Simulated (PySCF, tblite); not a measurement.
# C₃H₉PS: changes of charge

What do calculations give for the changes of charge of C₃H₉PS (`CP(C)(C)=S`)?

Computed with tblite 0.8.0 and PySCF 2.14.0 and routines of our own; the level stands in each step. Atoms count from 0.

### Step 1. The system as given

14 atoms, charge 0, multiplicity 1; geometry from: start built from the parent or by distance geometry.

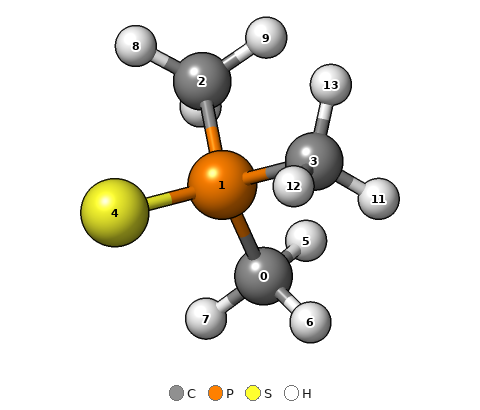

The starting geometry (carbon grey, phosphorus orange, sulfur yellow, hydrogen white).

### Step 2. Optimising the geometry with GFN2-xTB

What the job is given:

```
{"job": {"kind": "relax", "xc": "GFN2-xTB", "basis": "xTB"}, "charge": 0, "multiplicity": 1}
C     -0.353100     1.544600    -0.488000
P      0.090400     0.122400     0.497900
C      1.585500    -0.597100    -0.259200
C     -1.277100    -1.048300     0.405000
S      0.491000     0.537200     2.155600
H     -0.074100     1.297800    -1.538800
H     -1.476000     1.642600    -0.399600
H      0.149100     2.488200    -0.170100
H      2.348400    -0.861400     0.471200
H      1.211300    -1.436100    -0.878300
H      2.003300     0.180800    -0.943200
H     -1.985400    -0.710000    -0.369000
H     -1.827100    -1.124900     1.395500
H     -0.887500    -2.036800     0.076500
```

The run is started by

```
> OMP_NUM_THREADS=1 python redox_run.py task.json out
```

The driver reads the jobs from task.json and runs them one after another.

The program printed:

```text
step      E/eV     max force
  0    -455.83788   11.148
  1    -456.49810    5.490
  2    -456.80158    3.129
  3    -456.97202    1.576
  4    -457.01882    1.054
  5    -457.07186    0.152
  6    -457.07411    0.146
  7    -457.07768    0.169
  8    -457.07959    0.121
  9    -457.08159    0.107
 10    -457.08351    0.119
 11    -457.08573    0.143
 12    -457.08747    0.115
 13    -457.08891    0.116
 14    -457.09073    0.129
 15    -457.09350    0.214
 16    -457.09716    0.223
 17    -457.10136    0.182
 18    -457.10586    0.154
 19    -457.11159    0.287
 20    -457.12060    0.451
 21    -457.12928    0.432
 22    -457.13400    0.241
 23    -457.13619    0.174
 24    -457.13857    0.192
 25    -457.14162    0.208
 26    -457.14666    0.190
 27    -457.15191    0.170
 28    -457.15890    0.244
 29    -457.16469    0.231
 30    -457.17503    0.254
 31    -457.18095    0.189
 32    -457.18442    0.123
 33    -457.18564    0.238
 34    -457.18936    0.186
 35    -457.19286    0.162
 36    -457.19874    0.122
 37    -457.20063    0.098
 38    -457.20299    0.103
 39    -457.20562    0.125
 40    -457.20760    0.156
 41    -457.20976    0.240
 42    -457.21230    0.113
 43    -457.21378    0.096
 44    -457.21508    0.098
 45    -457.21704    0.108
 46    -457.21934    0.153
 47    -457.21956    0.157
 48    -457.22153    0.071
 49    -457.22189    0.051
 50    -457.22239    0.046
 51    -457.22263    0.043
 52    -457.22327    0.051
 53    -457.22368    0.044
 54    -457.22400    0.041
 55    -457.22421    0.046
 56    -457.22453    0.054
 57    -457.22499    0.070
 58    -457.22554    0.068
 59    -457.22610    0.067
 60    -457.22670    0.069
 61    -457.22749    0.069
 62    -457.22855    0.067
 63    -457.22955    0.070
 64    -457.23018    0.050
 65    -457.23057    0.053
 66    -457.23101    0.065
 67    -457.23148    0.052
 68    -457.23176    0.042
 69    -457.23192    0.046
 70    -457.23206    0.031
 71    -457.23227    0.034
 72    -457.23250    0.040
 73    -457.23271    0.041
 74    -457.23285    0.028
 75    -457.23300    0.027
 76    -457.23324    0.031
 77    -457.23352    0.025
 78    -457.23370    0.021
 79    -457.23378    0.021
 80    -457.23383    0.018
 81    -457.23389    0.016
 82    -457.23394    0.014
 83    -457.23397    0.011
 84    -457.23399    0.010
 85    -457.23400    0.009
```

Relaxation path: (not every step is listed)

```
step  energy from step 0 (eV)  largest force (eV/Å)
   0                   0.0000               11.1481
   1                  -0.6602                5.4895
   2                  -0.9637                3.1287
   3                  -1.1341                1.5756
   4                  -1.1809                1.0537
   5                  -1.2340                0.1519
   6                  -1.2362                0.1462
   7                  -1.2398                0.1688
   8                  -1.2417                0.1209
  15                  -1.2556                0.2144
  22                  -1.2961                0.2413
  29                  -1.3268                0.2314
  36                  -1.3609                0.1218
  43                  -1.3759                0.0963
  50                  -1.3845                0.0458
  57                  -1.3871                0.0701
  64                  -1.3923                0.0503
  71                  -1.3944                0.0339
  78                  -1.3958                0.0214
  80                  -1.3960                0.0184
  81                  -1.3960                0.0157
  82                  -1.3961                0.0139
  83                  -1.3961                0.0107
  84                  -1.3961                0.0099
  85                  -1.3961                0.0095
```

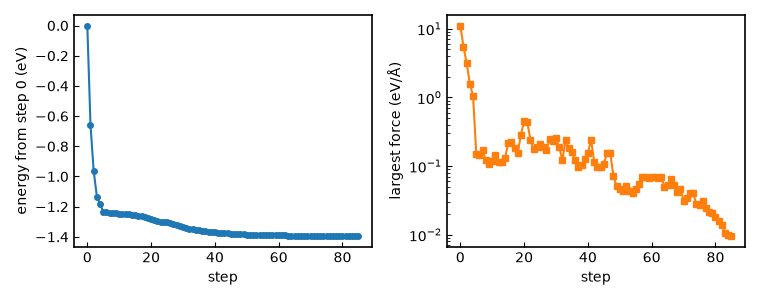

Energy and largest force along the relaxation.

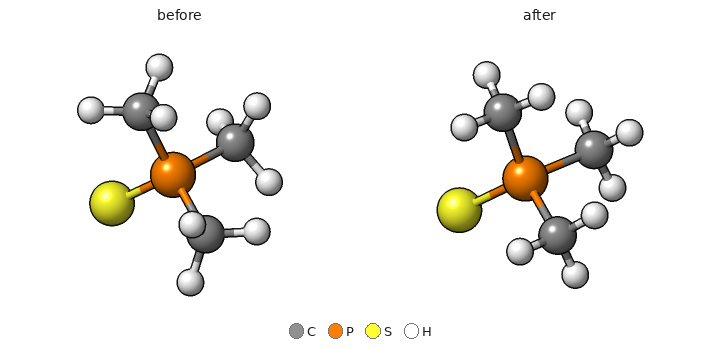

The geometry before (left) and after (right).

Distances of close pairs at the start and the end, largest changes first:

```
  bond  before (Å)  after (Å)  change (Å)
 P1–S4       1.755      1.940      +0.184
 C0–P1       1.786      1.838      +0.052
C3–H12       1.136      1.089      -0.046
 C0–H6       1.131      1.089      -0.041
 P1–C3       1.803      1.838      +0.035
C2–H10       1.117      1.089      -0.028
 C0–H5       1.115      1.088      -0.027
 C0–H7       1.115      1.089      -0.026
```

The end geometry stands in the next job.

### Step 3. Infrared spectrum with GFN2-xTB

What the job is given:

```
{"job": {"kind": "ir", "xc": "GFN2-xTB", "basis": "xTB"}, "charge": 0, "multiplicity": 1}
C     -0.459823     1.538721    -0.490692
P      0.130973     0.154645     0.564436
C      1.540907    -0.550592    -0.379962
C     -1.187644    -1.114836     0.400051
S      0.551371     0.655252     2.390535
H     -0.682013     1.204767    -1.501637
H     -1.353745     1.958829    -0.031285
H      0.313367     2.305862    -0.512002
H      1.897458    -1.433858     0.148181
H      1.250383    -0.814125    -1.394257
H      2.341449     0.187709    -0.400280
H     -1.388273    -1.346878    -0.643333
H     -2.089058    -0.734215     0.878567
H     -0.866709    -2.012226     0.927348
```

The program printed:

```text
mode    cm-1     km/mol
  1     131.7      0.00
  2     168.8      1.26
  3     171.0      1.43
  4     193.3      2.67
  5     194.2      2.57
  6     244.5      2.98
  7     245.0      2.98
  8     251.6      0.56
  9     595.7      0.33
 10     727.4     22.99
 11     727.9     22.97
 12     746.9      0.01
 13     746.9     21.93
 14     812.4     30.51
 15     812.7     30.71
 16     886.4     86.41
 17     887.0     86.62
 18     929.6    301.26
 19    1306.3     12.53
 20    1306.6     12.60
 21    1311.6      5.87
 22    1407.8      0.00
 23    1420.7      3.02
 24    1421.0      2.98
 25    1429.1      3.30
 26    1429.3      3.35
 27    1440.6      2.74
 28    2998.2      0.79
 29    2998.5      0.59
 30    2999.7      1.66
 31    3000.3      2.02
 32    3006.0      6.09
 33    3006.9      6.56
 34    3009.8      0.42
 35    3010.9      0.10
 36    3017.0     52.31
ZPE 293.044  H(298)-E 317.266  G(298)-E 211.402 kJ/mol  S 355.07 J/(mol K)
```

Hardware: 1 thread of Arm Neoverse V1, shared host.

Which atoms move in the most intense modes:

| cm⁻¹ | km/mol | atoms |
| --- | --- | --- |
| 727 | 23.0 | C0 25 %, P1 23 %, C3 17 %, H5 12 % |
| 728 | 23.0 | C2 28 %, P1 22 %, H9 14 %, C3 12 % |
| 812 | 30.5 | H9 19 %, H11 13 %, C2 12 %, H10 11 % |
| 813 | 30.7 | H5 22 %, C0 13 %, H7 12 %, H6 12 % |
| 886 | 86.4 | H8 19 %, H10 19 %, C2 12 %, P1 11 % |
| 887 | 86.6 | H7 19 %, H6 19 %, C0 12 %, P1 11 % |
| 930 | 301.3 | P1 25 %, H11 13 %, H5 13 %, H9 13 % |
| 3017 | 52.3 | H9 28 %, H11 25 %, H5 19 % |

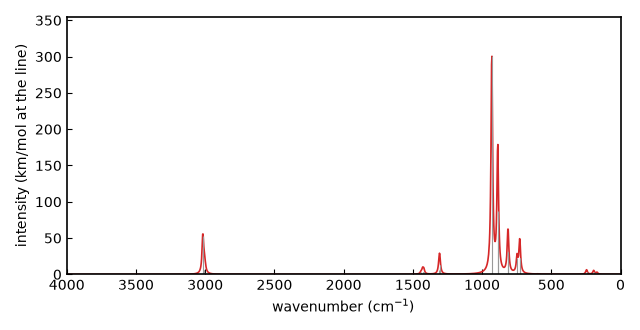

The infrared spectrum from these modes, unscaled. Lines are broadened to a width of 14 cm⁻¹ (Lorentzian).

### Step 4. Geometry optimisation at PBE0-D3(BJ)/def2-SVP

The job, as its differences from that of step 3:

```diff
@@ -1,2 +1,2 @@
-{"job": {"kind": "ir", "xc": "GFN2-xTB", "basis": "xTB"}, "charge": 0, "multiplicity": 1}
+{"job": {"xc": "PBE0", "basis": "def2-SVP", "d3": "d3bj", "grid": 1, "kind": "geom"}, "charge": 0, "multiplicity": 1}
 C     -0.459823     1.538721    -0.490692
```

The program printed:

```text
step   0  E = -858.59955443  max force = 0.010917
step   1  E = -858.60051000  max force = 0.001296
step   2  E = -858.60052971  max force = 0.000139
step   3  E = -858.60053241  max force = 0.000289
optimisation converged
```

It took 25 s on 1 thread of Arm Neoverse V1, shared host; peak memory 0.51 GiB.

Along the way:

```csv
step,energy from step 0 (eV),largest force component (eV/Å)
0,0.0000,0.5614
1,-0.0260,0.0666
2,-0.0265,0.0071
3,-0.0266,0.0149
```

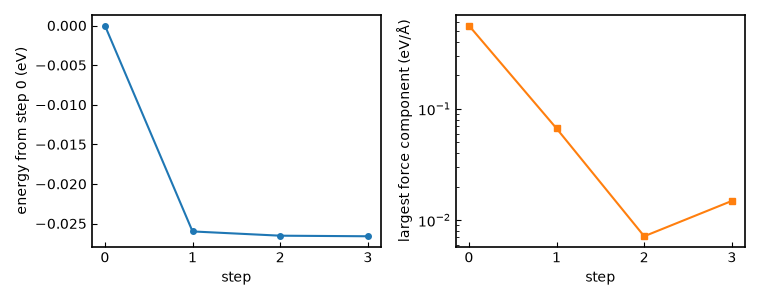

Energy and largest force along the relaxation.

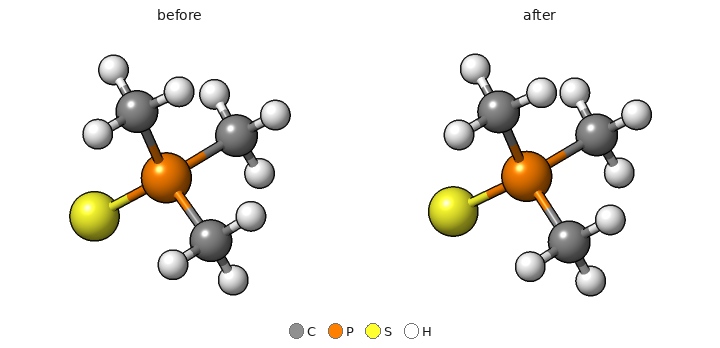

Before and after, at one scale.

Distances of close pairs at the start and the end, largest changes first:

```
  bond  before (Å)  after (Å)  change (Å)
 P1–C3       1.838      1.823      -0.015
 C0–P1       1.838      1.823      -0.015
 P1–C2       1.838      1.823      -0.015
 C2–H9       1.087      1.100      +0.013
C3–H11       1.088      1.100      +0.013
 C0–H5       1.088      1.100      +0.013
 C2–H8       1.089      1.099      +0.010
C2–H10       1.089      1.099      +0.010
```

The next job starts from the end point, and lists it.

| at the end point | value |
| --- | --- |
| point group (found at 0.08 Å tolerance) | C3v |
| rotational constants (GHz, main isotopes) | 3.569, 2.335, 2.334 |
| dipole moment (D) | 4.75 |

### Step 5. Harmonic vibrations (C3H9PS): PBE0-D3(BJ)/def2-SVP

What the job is given:

```
{"job": {"xc": "PBE0", "basis": "def2-SVP", "d3": "d3bj", "grid": 2, "kind": "hessian"}, "charge": 0, "multiplicity": 1}
C     -0.451193     1.527582    -0.509091
P      0.144399     0.159828     0.539102
C      1.514798    -0.576636    -0.411187
C     -1.185077    -1.084683     0.456787
S      0.629001     0.694228     2.349306
H     -0.695205     1.190929    -1.527854
H     -1.341118     1.963568    -0.034001
H      0.331395     2.298249    -0.544781
H      1.872577    -1.463510     0.130108
H      1.207489    -0.855618    -1.430236
H      2.334457     0.154164    -0.452513
H     -1.428061    -1.356846    -0.581330
H     -2.073965    -0.673521     0.955217
H     -0.859690    -1.975126     1.012455
```

The program printed:

```text
coarse grid: 12088 points
cycle   1  E = -858.4478270878  dE =  3.579e-01  |g| = 4.546e-01  |ddm| = 3.599e+00
cycle   2  E = -858.4270352481  dE =  2.079e-02  |g| = 5.265e-01  |ddm| = 2.063e+00
cycle   3  E = -858.5080940034  dE = -8.106e-02  |g| = 1.036e-01  |ddm| = 1.323e+00
cycle   4  E = -858.5112504176  dE = -3.156e-03  |g| = 1.731e-02  |ddm| = 1.774e-01
cycle   5  E = -858.5113312914  dE = -8.087e-05  |g| = 5.336e-03  |ddm| = 3.178e-02
cycle   6  E = -858.5113398632  dE = -8.572e-06  |g| = 3.277e-04  |ddm| = 8.682e-03
final grid: 105648 points
cycle   7  E = -858.6004618587  dE = -2.103e-05  |g| = 8.354e-03  |ddm| = 3.058e-02
cycle   8  E = -858.6004519227  dE =  9.936e-06  |g| = 1.012e-02  |ddm| = 2.222e-02
cycle   9  E = -858.6004801811  dE = -2.826e-05  |g| = 1.151e-03  |ddm| = 1.459e-02
cycle  10  E = -858.6004805953  dE = -4.142e-07  |g| = 1.038e-04  |ddm| = 2.179e-03
cycle  11  E = -858.6004805983  dE = -2.933e-09  |g| = 2.875e-05  |ddm| = 1.974e-04
cycle  12  E = -858.6004805985  dE = -2.349e-10  |g| = 4.326e-06  |ddm| = 5.011e-05
cycle  13  E = -858.6004805985  dE = -5.457e-12  |g| = 7.490e-07  |ddm| = 9.571e-06
converged SCF energy = -858.6004805985

mode    cm-1
  1     175.7
  2     204.8
  3     205.4
  4     216.5
  5     216.9
  6     270.1
  7     275.3
  8     275.4
  9     592.8
 10     731.1
 11     731.5
 12     735.6
 13     774.8
 14     847.4
 15     848.0
 16     947.9
 17     948.2
 18     979.7
 19    1286.8
 20    1286.8
 21    1306.7
 22    1409.8
 23    1423.9
 24    1423.9
 25    1428.0
 26    1428.2
 27    1446.6
 28    3064.4
 29    3064.6
 30    3067.0
 31    3182.9
 32    3183.1
 33    3185.9
 34    3192.5
 35    3193.1
 36    3193.5
ZPE 303.520  H(298)-E 326.628  G(298)-E 223.567 kJ/mol  S 345.67 J/(mol K)
```

Wall time 5.5 min (1 thread of Arm Neoverse V1, shared host); peak memory 1.8 GiB.

Zero-point energy 303.52 kJ/mol (xTB gave 293.04).

### Step 6. Single point (C3H9PS): wB97X-D3(BJ)/ma-def2-TZVP

Geometry: PBE0-D3(BJ)/def2-SVP.

The job, as its differences from that of step 5:

```diff
@@ -1,2 +1,2 @@
-{"job": {"xc": "PBE0", "basis": "def2-SVP", "d3": "d3bj", "grid": 2, "kind": "hessian"}, "charge": 0, "multiplicity": 1}
+{"job": {"kind": "sp", "xc": "wB97X", "basis": "ma-def2-TZVP", "d3": "d3bj", "grid": 2}, "charge": 0, "multiplicity": 1}
 C     -0.451193     1.527582    -0.509091
```

The program printed:

```text
coarse grid: 12088 points
cycle   1  E = -859.4565950823  dE =  5.560e-01  |g| = 4.480e-01  |ddm| = 2.505e+00
cycle   2  E = -859.4838722369  dE = -2.728e-02  |g| = 3.954e-01  |ddm| = 9.288e-01
cycle   3  E = -859.5224397607  dE = -3.857e-02  |g| = 4.501e-02  |ddm| = 3.892e-01
cycle   4  E = -859.5229788844  dE = -5.391e-04  |g| = 1.530e-02  |ddm| = 5.280e-02
cycle   5  E = -859.5230496534  dE = -7.077e-05  |g| = 4.763e-03  |ddm| = 2.032e-02
cycle   6  E = -859.5230564946  dE = -6.841e-06  |g| = 6.250e-04  |ddm| = 7.399e-03
final grid: 105648 points
cycle   7  E = -859.5176004452  dE = -4.113e-05  |g| = 3.322e-03  |ddm| = 4.033e-02
cycle   8  E = -859.5176019263  dE = -1.481e-06  |g| = 2.354e-03  |ddm| = 4.773e-03
cycle   9  E = -859.5176031222  dE = -1.196e-06  |g| = 1.910e-04  |ddm| = 1.751e-03
cycle  10  E = -859.5176031372  dE = -1.505e-08  |g| = 1.061e-04  |ddm| = 4.727e-04
cycle  11  E = -859.5176031407  dE = -3.466e-09  |g| = 2.795e-05  |ddm| = 1.197e-04
converged SCF energy = -859.5176031407
```

Wall time 17 s (1 thread of Arm Neoverse V1, shared host); peak memory 1 GiB.

### Step 7. Single point (C₃H₉PS+ (doublet)): wB97X-D3(BJ)/ma-def2-TZVP

Geometry: PBE0-D3(BJ)/def2-SVP, that of another charge or spin state.

The job, as its differences from that of step 6:

```diff
@@ -1,2 +1,2 @@
-{"job": {"kind": "sp", "xc": "wB97X", "basis": "ma-def2-TZVP", "d3": "d3bj", "grid": 2}, "charge": 0, "multiplicity": 1}
+{"job": {"kind": "sp", "xc": "wB97X", "basis": "ma-def2-TZVP", "d3": "d3bj", "grid": 2}, "charge": 1, "multiplicity": 2}
 C     -0.451193     1.527582    -0.509091
```

The program printed:

```text
final grid: 105648 points
cycle   1  E = -859.1952637736  dE = -4.371e-02  |g| = 1.626e-01  |ddm| = 5.342e-01
cycle   2  E = -859.2035401588  dE = -8.276e-03  |g| = 9.983e-02  |ddm| = 2.679e-01
cycle   3  E = -859.2072121406  dE = -3.672e-03  |g| = 9.994e-03  |ddm| = 8.292e-02
cycle   4  E = -859.2073075923  dE = -9.545e-05  |g| = 4.661e-03  |ddm| = 1.216e-02
cycle   5  E = -859.2073411486  dE = -3.356e-05  |g| = 1.403e-03  |ddm| = 8.975e-03
cycle   6  E = -859.2073478757  dE = -6.727e-06  |g| = 5.367e-04  |ddm| = 4.058e-03
cycle   7  E = -859.2073487822  dE = -9.066e-07  |g| = 2.848e-04  |ddm| = 1.436e-03
cycle   8  E = -859.2073489494  dE = -1.672e-07  |g| = 9.699e-05  |ddm| = 6.111e-04
cycle   9  E = -859.2073489754  dE = -2.598e-08  |g| = 2.945e-05  |ddm| = 3.258e-04
cycle  10  E = -859.2073489766  dE = -1.227e-09  |g| = 1.279e-05  |ddm| = 6.052e-05
converged SCF energy = -859.2073489766
```

Run time: 33 s. Hardware: 1 thread of Arm Neoverse V1, shared host; peak memory 1.3 GiB.

### Step 8. Relaxing the molecule with GFN2-xTB

This step treats C3H9PS+ (doublet), labelled `CP(C)(C)=[S+]` (the label fixes atoms and charge, not where charge and spin sit).

What the job is given:

```
{"job": {"kind": "relax", "xc": "GFN2-xTB", "basis": "xTB"}, "charge": 1, "multiplicity": 2}
C     -0.434900     1.521500    -0.514400
P      0.133700     0.168500     0.516100
C      1.532200    -0.584200    -0.408000
C     -1.187600    -1.070100     0.436200
S      0.625800     0.690400     2.360600
H     -0.706200     1.189200    -1.536600
H     -1.340700     1.969400    -0.045000
H      0.342800     2.307300    -0.539800
H      1.881600    -1.470300     0.128900
H      1.198100    -0.858300    -1.424900
H      2.327500     0.150200    -0.459400
H     -1.436500    -1.363600    -0.581500
H     -2.085100    -0.671200     0.971800
H     -0.852300    -1.977000     1.003600
```

The program printed:

```text
step      E/eV     max force
  0    -444.45894    2.094
  1    -444.57859    0.812
  2    -444.60103    0.224
  3    -444.60705    0.258
  4    -444.61570    0.236
  5    -444.62081    0.220
  6    -444.62352    0.110
  7    -444.62489    0.106
  8    -444.62681    0.160
  9    -444.62871    0.190
 10    -444.62995    0.126
 11    -444.63059    0.079
 12    -444.63115    0.109
 13    -444.63202    0.120
 14    -444.63333    0.131
 15    -444.63472    0.098
 16    -444.63563    0.060
 17    -444.63612    0.052
 18    -444.63637    0.043
 19    -444.63646    0.020
 20    -444.63650    0.012
 21    -444.63652    0.012
 22    -444.63654    0.012
 23    -444.63654    0.005
```

Along the way:

```csv
step,energy from step 0 (eV),largest force (eV/Å)
0,0.0000,2.0940
1,-0.1197,0.8119
2,-0.1421,0.2236
3,-0.1481,0.2581
4,-0.1568,0.2363
5,-0.1619,0.2196
6,-0.1646,0.1103
7,-0.1660,0.1057
8,-0.1679,0.1598
9,-0.1698,0.1905
10,-0.1710,0.1262
11,-0.1716,0.0786
12,-0.1722,0.1094
13,-0.1731,0.1203
14,-0.1744,0.1306
15,-0.1758,0.0981
16,-0.1767,0.0602
17,-0.1772,0.0516
18,-0.1774,0.0430
19,-0.1775,0.0201
20,-0.1776,0.0122
21,-0.1776,0.0121
22,-0.1776,0.0120
23,-0.1776,0.0047
```

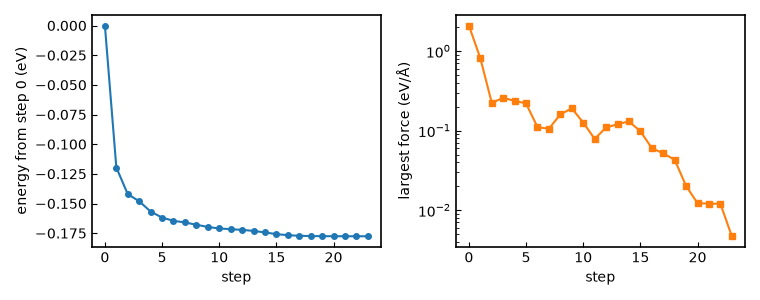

Energy and largest force along the relaxation.

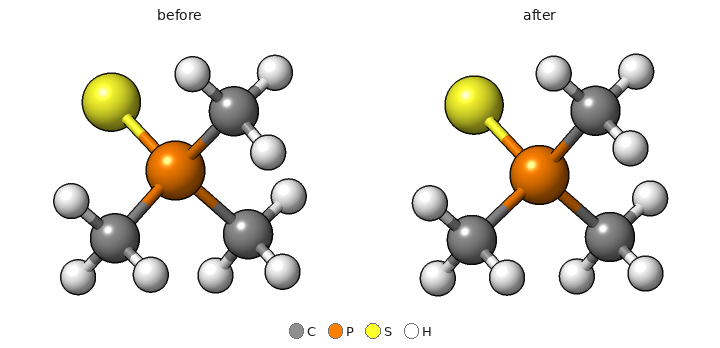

The geometry before (left) and after (right).

Close pairs (by a distance rule), those that changed most:

```
  bond  before (Å)  after (Å)  change (Å)
 P1–S4       1.979      2.039      +0.060
C3–H13       1.121      1.090      -0.031
C3–H12       1.119      1.090      -0.029
 C0–P1       1.793      1.819      +0.026
 C0–H6       1.114      1.090      -0.024
 C0–H5       1.109      1.089      -0.019
 P1–C2       1.837      1.819      -0.018
 C0–H7       1.106      1.090      -0.016
```

The next job starts from the end point, and lists it.

### Step 9. Vibrational analysis with GFN2-xTB

What the job is given:

```
{"job": {"kind": "ir", "xc": "GFN2-xTB", "basis": "xTB"}, "charge": 1, "multiplicity": 2}
C     -0.457798     1.578755    -0.515101
P      0.111916     0.124692     0.417514
C      1.563348    -0.592229    -0.412234
C     -1.219818    -1.112639     0.478804
S      0.614990     0.683712     2.312874
H     -0.710390     1.280308    -1.531678
H     -1.337565     2.005418    -0.033924
H      0.331246     2.329805    -0.543775
H      1.909036    -1.466311     0.139083
H      1.292058    -0.887218    -1.425008
H      2.366359     0.143316    -0.452342
H     -1.491826    -1.401907    -0.535314
H     -2.090795    -0.692630     0.981116
H     -0.882312    -1.991408     1.027634
```

The program printed:

```text
mode    cm-1     km/mol
  1     123.8      0.00
  2     157.5      0.38
  3     159.2      0.44
  4     179.0      2.04
  5     179.1      2.02
  6     227.8      2.09
  7     228.0      2.09
  8     228.7      0.64
  9     516.2      0.45
 10     678.7      4.37
 11     771.4      7.75
 12     771.7      7.69
 13     787.3      0.00
 14     830.9     16.05
 15     831.3     16.24
 16     912.4     71.51
 17     912.7     71.65
 18     916.6    146.10
 19    1309.5      2.38
 20    1310.6     34.71
 21    1310.7     34.77
 22    1377.0      0.01
 23    1389.6      7.17
 24    1389.7      8.34
 25    1391.6     16.29
 26    1391.7     17.56
 27    1402.3     21.58
 28    2999.9     10.73
 29    3001.6     10.30
 30    3001.9      1.19
 31    3002.1      9.60
 32    3006.6      3.31
 33    3007.0      2.51
 34    3008.2     12.25
 35    3008.4     10.05
 36    3011.0      3.53
ZPE 291.481  H(298)-E 316.237  G(298)-E 207.208 kJ/mol  S 365.69 J/(mol K)
```

Hardware: 1 thread of Arm Neoverse V1, shared host.

The strongest bands and the atoms that carry them (share of the mass-weighted mode):

```csv
cm⁻¹,km/mol,atoms
912,71.5,"H13 19 %, H12 19 %, P1 12 %, C3 11 %"
913,71.7,"H6 18 %, H7 17 %, P1 13 %, H8 12 %"
917,146.1,"H11 15 %, H5 15 %, H9 14 %, P1 11 %"
1311,34.7,"H10 17 %, H8 17 %, H9 16 %, C2 11 %"
1311,34.8,"H7 19 %, H6 19 %, H5 18 %, C0 12 %"
1392,16.3,"H11 30 %, H9 15 %, H13 14 %, H12 11 %"
1392,17.6,"H5 30 %, H9 18 %, H7 13 %, H6 12 %"
1402,21.6,"H7 14 %, H10 14 %, H8 14 %, H12 14 %"
```

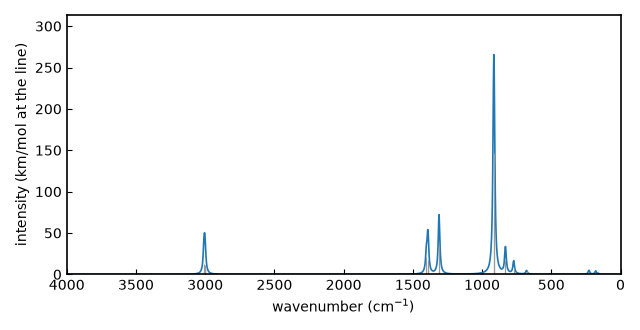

The infrared spectrum from these modes, unscaled. Lines are broadened to a width of 14 cm⁻¹ (Lorentzian).

[end of part 1 of 4]
